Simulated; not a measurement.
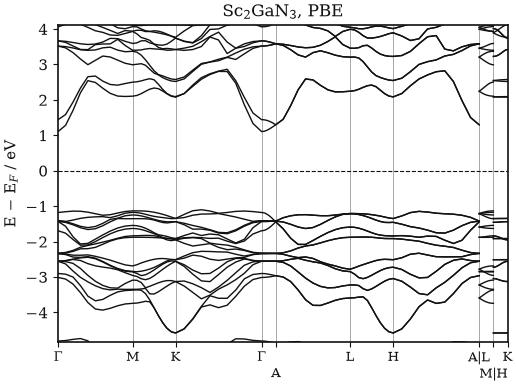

Band structure. Energies are counted from the Fermi level.

Q: What lattice type does the k path imply?

A: A hexagonal (primitive) lattice: the path Γ–M–K–Γ–A–L–H–A|L–M|H–K runs through the special points of its Brillouin zone.

The input:

```
crystal:
  lattice:
    - [3.4575019734, 0.0, 0.0]
    - [-1.7287509867, 2.9942845426, 0.0]
    - [0.0, 0.0, 15.7068364305]
  atoms:
    - { symbol: Sc, position: [0.3333333333, 0.6666666667, 0.33071329] }
    - { symbol: Sc, position: [0.3333333333, 0.6666666667, 0.6577822273] }
    - { symbol: Sc, position: [0.6666666667, 0.3333333333, 0.1577822273] }
    - { symbol: Sc, position: [0.6666666667, 0.3333333333, 0.83071329] }
    - { symbol: Ga, position: [0.3333333333, 0.6666666667, 0.0002527203] }
    - { symbol: Ga, position: [0.6666666667, 0.3333333333, 0.5002527203] }
    - { symbol: "N", position: [0.3333333333, 0.6666666667, 0.1255234592] }
    - { symbol: "N", position: [0.3333333333, 0.6666666667, 0.4678770394] }
    - { symbol: "N", position: [0.3333333333, 0.6666666667, 0.7928512638] }
    - { symbol: "N", position: [0.6666666667, 0.3333333333, 0.2928512638] }
    - { symbol: "N", position: [0.6666666667, 0.3333333333, 0.6255234592] }
    - { symbol: "N", position: [0.6666666667, 0.3333333333, 0.9678770394] }
basis:
  ecutwfc: 420
kpoints:
  mp_grid: { grid: [12, 12, 2] }
  band_path:
    path:
      - [[0.0, 0.0, 0.0], [0.5, 0.0, 0.0], [0.33333333, 0.33333333, 0.0], [0.0, 0.0, 0.0], [0.0, 0.0, 0.5], [0.5, 0.0, 0.5], [0.33333333, 0.33333333, 0.5], [0.0, 0.0, 0.5]]
      - [[0.5, 0.0, 0.5], [0.5, 0.0, 0.0]]
      - [[0.33333333, 0.33333333, 0.5], [0.33333333, 0.33333333, 0.0]]
    npoints: 10
hamiltonian:
  xc: pbe
scf:
  occupations: { method: gaussian, width: 0.02 }
  n_extra_bands: 30
output:
  forces: true
  stress: true
  eigenvalues: true
  populations: true
  dos: { projected: true, de: 0.02, nscf_kmesh: { grid: [18, 18, 3] } }
  bader: false
  write_density: true
  write_potential: true
  elf: true
  volumetric_format: npy
```

Launched with:
```bash
dft run input.yaml --threads 1 --pin off --max-ram 2560MiB --backend cpu --events-out ev --progress --plain --runs-dir out
```

Q: Read off the fundamental gap and say whether it is direct.

A: The bands leave a gap. The gap along this path is 2.21 eV and indirect, from the valence-band top between K and Γ to the conduction-band bottom at Γ; the smallest direct gap is 2.29 eV, at Γ.

The structure is an invented one, so it need not be a known or stable phase.

Timing: the PBE single point behind this (12 atoms in its input) needed 5.4 min (wall time) on one thread of Intel Xeon at 2.5 GHz (Skylake/Cascade Lake), with a peak memory of 0.96 GiB. The host was shared, so the time is rough. The program was a development build.
